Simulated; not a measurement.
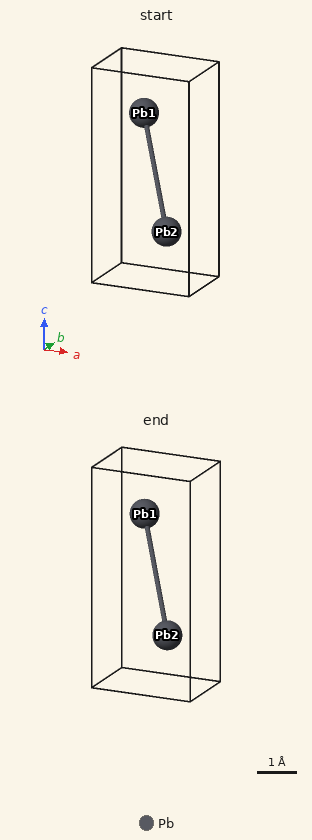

The structure of solid Pb (built on the hcp type) before (top) and after (bottom) a relaxation, at one scale.

A ball-and-stick model of the cell of the calculation, seen slightly off an axis.

Computed with DFT PBE, scalar-relativistic, plane waves, PAW. Set-up: plane-wave cutoff 600 eV; k-point mesh 14 × 14 × 8; occupations gaussian; smearing width 0.05 eV; no spin polarisation; cell and atoms relaxed; force threshold 0.01 eV/Å; at most 60 steps.

Describe what moved and what it gained.

Answer. The energy falls by 20.0 meV per cell of the calculation in 3 accepted moves (4 points after the start). All forces vanish by symmetry, so only the cell relaxes. Pressure: 2.13 GPa at the start and 0.01 GPa at the end. At 1 point the geometry stayed and the basis and grid were re-selected for the new cell (energy shift of less than 0.05 meV per cell of the calculation at most each time). No atom moves by more than 0.005 Å relative to the cell. The drawn cell changes as follows: a = b 3.500 → 3.539 Å (+1.1 %), c 5.717 → 5.859 Å (+2.5 %); the volume changes by +4.8 %. Some distances before and after: Pb1–Pb2 3.500 → 3.572 Å, Pb1–Pb1 3.500 → 3.539 Å. The space group stays P6_3/mmc (No. 194).

The PBE cell relaxation behind this (2 atoms in its input) took 20 s on 2 threads (processor not recorded). The program was a development build.
